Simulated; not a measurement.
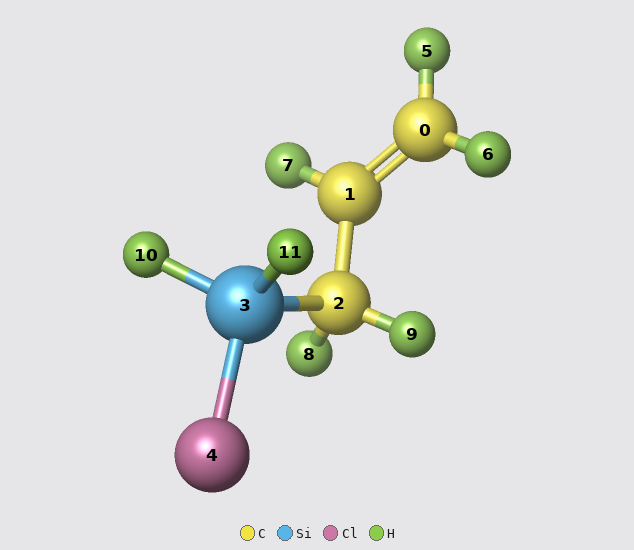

The picture shows the input geometry. Atoms are numbered from 0, in the order of the input.

Input file:

```yaml
crystal:
  periodic: [false, false, false]
  atoms:
    - {symbol: C, position_ang: [-1.774050, -0.743994, -0.640418]}
    - {symbol: C, position_ang: [-0.623154, -0.963720, -0.016009]}
    - {symbol: C, position_ang: [0.685392, -0.350370, -0.383873]}
    - {symbol: Si, position_ang: [0.978644, 1.132940, 0.723066]}
    - {symbol: Cl, position_ang: [2.876861, 1.882465, 0.425854]}
    - {symbol: H, position_ang: [-2.696284, -1.197182, -0.297680]}
    - {symbol: H, position_ang: [-1.832141, -0.109908, -1.519815]}
    - {symbol: H, position_ang: [-0.619567, -1.603959, 0.863688]}
    - {symbol: H, position_ang: [1.513055, -1.053589, -0.254311]}
    - {symbol: H, position_ang: [0.692436, -0.008947, -1.422729]}
    - {symbol: H, position_ang: [0.864647, 0.752182, 2.151747]}
    - {symbol: H, position_ang: [0.011160, 2.208781, 0.404480]}
basis:
  gaussian: {orbitals: def2-SVP}
hamiltonian: {xc: {name: r2SCAN}}
md: {timestep: 2 fs, n_steps: 20, ensemble: nvt_langevin, temperature: 1500, initial_velocities: maxwell_boltzmann, friction: 0.01, seed: 197}
```

Command:

```sh
dft run in.yaml --threads 4 --pin off --events-out ev --progress --plain --max-ram 10444MiB
```

Result (its end):

```
mean field -23612.73595402 eV, -867.7520410230 hartree, gradient 1.9e-5 eV, S^2 0.000000; 1 other end points of the search recorded, 0 dependent functions left out
the calculation of the forces begins
reference -23612.73596409 eV, -867.7520413929 hartree; 28, 28 occupied and 85, 85 virtual orbitals, 1271 factors
md step    20: t =    40.00 fs  T =  1405.2 K  F+E_penalty+E_count = -23612.73595402 eV  E_kin = 2.179685 eV  (30 SCF iters)
Total energy: -23612.73596409 eV, -867.7520413929 hartree
Atom 0 at    -1.661540    -0.719191    -0.129271 Å, force    -1.571765     0.232689    -0.233633 eV/Å
Atom 1 at    -0.431039    -1.213950    -0.147973 Å, force    -1.971901    -1.796708     0.262209 eV/Å
Atom 2 at     0.731383    -0.426271    -0.315564 Å, force     3.563570     1.560671    -0.604008 eV/Å
Atom 3 at     1.169080     0.950354     0.981184 Å, force    -0.205287    -0.984963     1.494178 eV/Å
Atom 4 at     2.608194     2.247404     0.099858 Å, force    -0.346509    -0.720549     0.548406 eV/Å
Atom 5 at    -2.607800    -1.349116    -0.338201 Å, force     1.382104     1.194656     0.913371 eV/Å
Atom 6 at    -1.627301     0.390011     0.007598 Å, force    -1.054091    -0.508009    -0.572955 eV/Å
Atom 7 at    -0.261694    -2.285429    -0.052259 Å, force    -0.158120    -0.455668    -0.394674 eV/Å
Atom 8 at     1.555347    -1.168961    -0.371611 Å, force     0.479585     0.559263     0.657415 eV/Å
Atom 9 at     0.877972    -0.004702    -1.342488 Å, force    -0.675851     0.212045     0.329213 eV/Å
Atom 10 at     1.458967     0.061358     2.352063 Å, force     0.277117     1.224396    -1.648999 eV/Å
Atom 11 at     0.112462     1.908496     1.556140 Å, force     0.281150    -0.517822    -0.750523 eV/Å
Dipole moment:    -0.151038    -0.276880    -0.100212 e Å
```

The run converged.

Run time: the run behind this (12 atoms in its input) took 23 s of wall time on 4 threads of Intel Xeon 6975P-C. The host was shared, and the program was a development build.
